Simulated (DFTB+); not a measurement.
**Single-point calculation, with input and output: C₄H₅S (charge −1)**

The run: single-point calculation of C₄H₅S, charge −1. Method and program: DFTB2, R-SCC (DFTB+ 25.1).

The geometry comes from this level: GFN2-xTB.

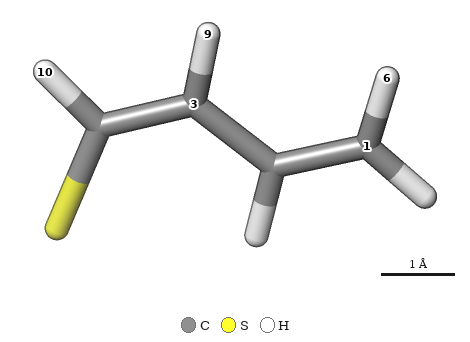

The structure (stick view, seen at a tilt; atoms are numbered from 1 in the order of the input).

Key numbers:

```json
{"quantity": "outcome", "value": "converged"}
{"quantity": "Mermin free energy", "value": "−11.179788 hartree"}
{"quantity": "basis functions", "value": "30"}
{"quantity": "HOMO", "value": "1.18 eV"}
{"quantity": "LUMO", "value": "3.54 eV"}
{"quantity": "hardware", "value": "1 thread of Intel Xeon (Sapphire Rapids), 32 GiB of memory available, shared host"}
{"quantity": "peak memory", "value": "0.073 GiB"}
```

Notes:

Settings chosen away from the usual ones: electronic_temperature.

Input file (dftb_in.hsd):
```
Geometry = GenFormat {
  <<< "start.gen"
}

Hamiltonian = DFTB {
  SCC = Yes
  SlaterKosterFiles = Type2FileNames {
    Prefix = "slakos/"
    Separator = ""
    Suffix = ".spl"
    LowerCaseTypeName = Yes
  }
  MaxAngularMomentum {
    C = "p"
    S = "d"
    H = "s"
  }
  Charge = -1
  Filling = Fermi {
    Temperature [Kelvin] = 10
  }
}

Options {
  WriteResultsTag = Yes
}

ParserOptions {
  ParserVersion = 14
}
```

File start.gen:
```
10 C
C S H
   1  1     -1.152460     -1.103440      1.000410
   2  1     -0.470580     -0.527330     -0.001390
   3  1      0.457830      0.537820      0.131810
   4  1      1.139830      1.105460     -0.902580
   5  2      1.064500      0.714090     -2.544530
   6  3     -1.035470     -0.780110      2.025300
   7  3     -1.847350     -1.912140      0.834250
   8  3     -0.618250     -0.881950     -1.015120
   9  3      0.635270      0.926010      1.133360
  10  3      1.826670      1.921590     -0.661520
```

Run as:
```bash
dftb+ > output.log
```

What the program printed:
```
|  DFTB+ development version (commit: a23bfb2)

Reading input file 'dftb_in.hsd'
Parser version: 14

--------------------------------------------------------------------------------
Reading SK-files:
./slakos/cc.spl
./slakos/cs.spl
./slakos/ch.spl
./slakos/ss.spl
./slakos/sh.spl
./slakos/hh.spl
Done.

Processed input in HSD format written to 'dftb_pin.hsd'

Starting initialization...
--------------------------------------------------------------------------------
WARNING!
-> Dipole printed for a charged system : origin dependent quantity
OpenMP threads:              1
Chosen random seed:          476960710
Current stacksize:           unlimited
Mode:                        Static calculation
Self consistent charges:     Yes
SCC-tolerance:                 0.100000E-04
Max. scc iterations:                    100
Shell resolved Hubbard:      No
Spin polarisation:           No
Nr. of up electrons:            14.000000
Nr. of down electrons:          14.000000
Periodic boundaries:         No
Electronic solver:           Relatively robust
Mixer:                       Broyden mixer
Mixing parameter:                  0.200000
Nr. of chrg. vec. in memory:            100
Max. SCC-cycles:                        100
Electronic temperature:              0.316682E-04 H      0.861734E-03 eV
Initial charges:             Set automatically (system chrg:  -0.100E+01)
Included shells:             C:  s, p
                             S:  s, p, d
                             H:  s
Extra options:
                             Mulliken analysis

--------------------------------------------------------------------------------

***  Geometry step: 0

 iSCC Total electronic   Diff electronic      SCC error
    1   -0.11382734E+02    0.00000000E+00    0.92916260E+00
    2   -0.11433195E+02   -0.11382734E+02    0.50649865E+00
    3   -0.11449326E+02   -0.50461252E-01    0.14824633E+00
    4   -0.11449712E+02   -0.16130493E-01    0.88662570E-01
    5   -0.11450234E+02   -0.38660543E-03    0.16780803E-01
    6   -0.11450269E+02   -0.52197042E-03    0.65476458E-02
    7   -0.11450270E+02   -0.34860112E-04    0.55128397E-02
    8   -0.11450272E+02   -0.43495053E-06    0.16201464E-02
    9   -0.11450273E+02   -0.28703422E-05    0.93722580E-03
   10   -0.11450273E+02   -0.14577395E-06    0.90762429E-04
   11   -0.11450273E+02   -0.68843184E-07    0.38908703E-04
   12   -0.11450273E+02   -0.83645446E-09    0.28824948E-04
   13   -0.11450273E+02   -0.53018923E-10    0.56952736E-06

Total Energy:                      -11.1797884020 H         -304.2175 eV
Extrapolated to 0K:                -11.1797884020 H         -304.2175 eV
Total Mermin free energy:          -11.1797884020 H         -304.2175 eV
Force related energy:              -11.1797884020 H         -304.2175 eV

--------------------------------------------------------------------------------
--------------------------------------------------------------------------------
SCC                                    +       0.01 ( 88.8%)       0.02 ( 95.2%)
--------------------------------------------------------------------------------
Missing                                +       0.00 ( 11.2%)       0.00 (  4.8%)
Total                                  =       0.01 (100.0%)       0.02 (100.0%)
--------------------------------------------------------------------------------
```

File detailed.out:
```
Fermi distribution function

Calculation with static geometry

********************************************************************************
 iSCC Total electronic   Diff electronic      SCC error
   13   -0.11450273E+02   -0.53018923E-10    0.56952736E-06
********************************************************************************

 Total charge:    -1.00000000

 Atomic gross charges (e)
 Atom           Charge
    1      -0.35014266
    2       0.00134709
    3      -0.21016110
    4       0.04402881
    5      -0.63219835
    6       0.04492074
    7       0.03607604
    8       0.05801734
    9       0.01855577
   10      -0.01044367

Nr. of electrons (up):     28.00000000
Atom populations (up)
 Atom       Population
    1       4.35014266
    2       3.99865291
    3       4.21016110
    4       3.95597119
    5       6.63219835
    6       0.95507926
    7       0.96392396
    8       0.94198266
    9       0.98144423
   10       1.01044367

l-shell populations (up)
 Atom Sh.   l       Population
    1   1   0       1.24249836
    1   2   1       3.10764430
    2   1   0       1.19558366
    2   2   1       2.80306925
    3   1   0       1.19606035
    3   2   1       3.01410075
    4   1   0       1.23230173
    4   2   1       2.72366946
    5   1   0       1.85801480
    5   2   1       4.72794495
    5   3   2       0.04623861
    6   1   0       0.95507926
    7   1   0       0.96392396
    8   1   0       0.94198266
    9   1   0       0.98144423
   10   1   0       1.01044367

Orbital populations (up)
 Atom Sh.   l   m       Population  Label
    1   1   0   0       1.24249836  s
    1   2   1  -1       1.06520127  p_y
    1   2   1   0       0.93907212  p_z
    1   2   1   1       1.10337091  p_x
    2   1   0   0       1.19558366  s
    2   2   1  -1       0.93458125  p_y
    2   2   1   0       0.93441623  p_z
    2   2   1   1       0.93407177  p_x
    3   1   0   0       1.19606035  s
    3   2   1  -1       1.02888041  p_y
    3   2   1   0       0.92213747  p_z
    3   2   1   1       1.06308287  p_x
    4   1   0   0       1.23230173  s
    4   2   1  -1       0.91102833  p_y
    4   2   1   0       0.89966134  p_z
    4   2   1   1       0.91297979  p_x
    5   1   0   0       1.85801480  s
    5   2   1  -1       1.78826580  p_y
    5   2   1   0       1.14490157  p_z
    5   2   1   1       1.79477759  p_x
    5   3   2  -2       0.00253819  d_xy
    5   3   2  -1       0.01886289  d_yz
    5   3   2   0      -0.00336975  d_z2
    5   3   2   1       0.02699008  d_xz
    5   3   2   2       0.00121720  d_x2-y2
    6   1   0   0       0.95507926  s
    7   1   0   0       0.96392396  s
    8   1   0   0       0.94198266  s
    9   1   0   0       0.98144423  s
   10   1   0   0       1.01044367  s

Fermi level:                         0.0866906122 H            2.3590 eV
Band energy:                        -4.9868798384 H         -135.6999 eV
TS:                                  0.0000000000 H            0.0000 eV
Band free energy (E-TS):            -4.9868798384 H         -135.6999 eV
Extrapolated E(0K):                 -4.9868798384 H         -135.6999 eV
Input / Output electrons (q):     28.0000000000     28.0000000000

Energy H0:                         -11.5848962351 H         -315.2411 eV
Energy SCC:                          0.1346236252 H            3.6633 eV
Total Electronic energy:           -11.4502726099 H         -311.5778 eV
Repulsive energy:                    0.2704842079 H            7.3602 eV
Total energy:                      -11.1797884020 H         -304.2175 eV
Extrapolated to 0:                 -11.1797884020 H         -304.2175 eV
Total Mermin free energy:          -11.1797884020 H         -304.2175 eV
Force related energy:              -11.1797884020 H         -304.2175 eV

Non-constrained calculation

SCC converged

Warning: dipole moment is not defined absolutely!
Dipole moment:   -0.89277070   -0.54467913    2.42081010 au
Dipole moment:   -2.26919695   -1.38443637    6.15308603 Debye
```

File band.out:
```
 KPT            1  SPIN            1  KWEIGHT    1.0000000000000000
     1    -13.0478  2.00000
     2    -11.6994  2.00000
     3     -9.8538  2.00000
     4     -7.8709  2.00000
     5     -6.1922  2.00000
     6     -5.0398  2.00000
     7     -4.4640  2.00000
     8     -3.4095  2.00000
     9     -2.9297  2.00000
    10     -2.7836  2.00000
    11     -1.7131  2.00000
    12     -1.1032  2.00000
    13      1.0788  2.00000
    14      1.1783  2.00000
    15      3.5397  0.00000
    16      6.2788  0.00000
    17      6.5748  0.00000
    18      8.5256  0.00000
    19      8.5271  0.00000
    20      8.8794  0.00000
    21     11.1929  0.00000
    22     13.1528  0.00000
    23     15.6299  0.00000
    24     17.2143  0.00000
    25     18.1003  0.00000
    26     20.4943  0.00000
    27     25.1361  0.00000
    28     28.0825  0.00000
    29     29.6251  0.00000
    30     32.8868  0.00000
```

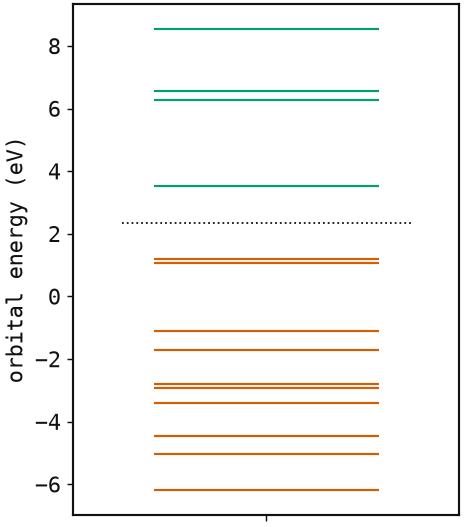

Orbital energies near the frontier; the dotted line parts filled from empty levels, and levels within 0.02 eV of each other stand side by side. Highest filled 1.18 eV, lowest empty 3.54 eV, 2.36 eV apart.

Cost: the DFTB+ run behind this (10 atoms in its input) needed 0.08 s of wall time on one thread of Intel Xeon Platinum 8488C (Sapphire Rapids). The machine was shared with other jobs.
